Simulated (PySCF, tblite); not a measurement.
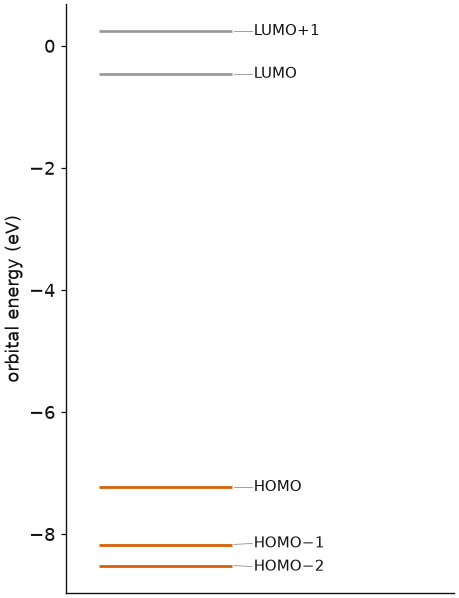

Kohn-Sham orbital energies near the frontier, PBE0/def2-SVPD in PySCF, at a GFN2-xTB geometry (a minimum by its frequencies), isolated molecule; empty levels in grey, levels within 0.03 eV side by side.

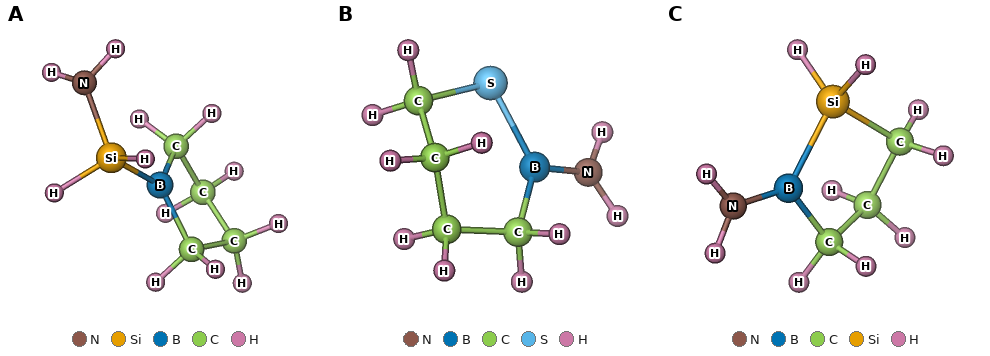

> Which molecule has this level scheme? Choose among the lettered structures.

Structure C, C₃H₁₀BNSi, SMILES NB1CCC[SiH2]1. HOMO −7.23 eV, LUMO −0.46 eV, separation 6.77 eV.

Note: the tight-binding geometry is rougher than a DFT one and adds to the error; one conformer of a flexible molecule; empty levels above zero depend strongly on the basis.
